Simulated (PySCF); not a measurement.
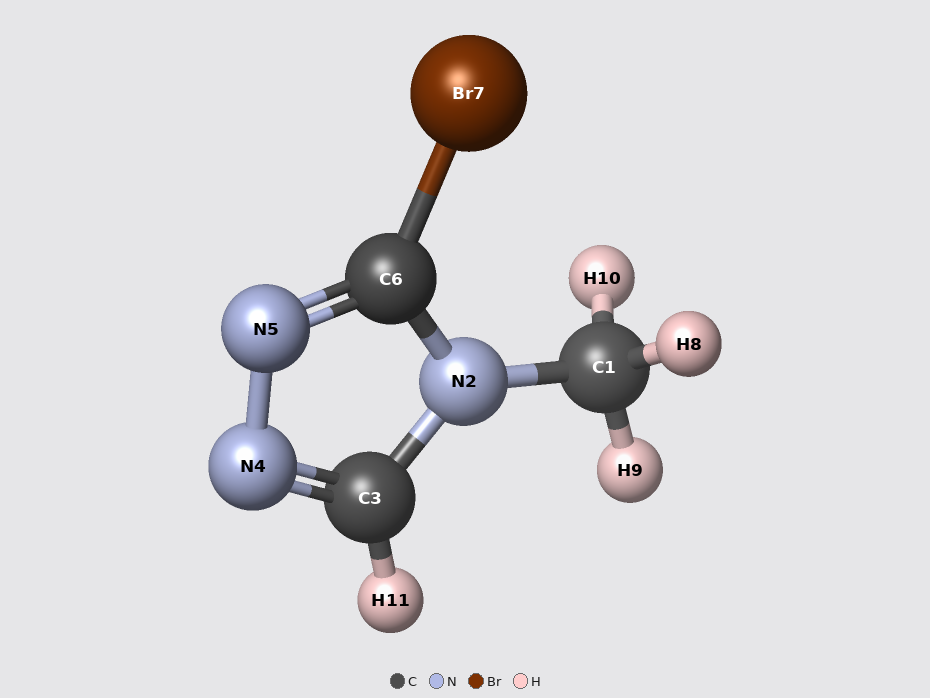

The computed structure is the end point of a GFN2-xTB optimisation. No frequency run is at hand to confirm it as a minimum. Electric field gradients from the ground-state density, B3LYP/pcJ-1 (pcSseg-1 on Br) (PySCF 2.14.0), non-relativistic apart from any core potentials.

Give the largest field-gradient component, the quadrupole coupling constant and the asymmetry for 14N at N2 (Q = 20.44 mb), 14N at N4 (Q = 20.44 mb), 14N at N5 (Q = 20.44 mb), 79Br at Br7 (Q = 313 mb).

```json
{"atom": "N2", "V_zz (a.u.)": "−0.634", "e²qQ/h (MHz)": "−3.04", "η": "0.22"}
{"atom": "N4", "V_zz (a.u.)": "−1.080", "e²qQ/h (MHz)": "−5.19", "η": "0.25"}
{"atom": "N5", "V_zz (a.u.)": "−1.069", "e²qQ/h (MHz)": "−5.13", "η": "0.30"}
{"atom": "Br7", "V_zz (a.u.)": "8.389", "e²qQ/h (MHz)": "616.9", "η": "0.05"}
```

The geometry is semi-empirical. Around Br such bond lengths and angles can be off by a tenth of an ångström or more and by several degrees, and values that hang on the shape move with them.

Run time: the PySCF run behind this (11 atoms in its input) needed 70 s of wall time on one thread of Arm Neoverse V2, with a peak memory of 0.98 GiB. The host was shared with other jobs.
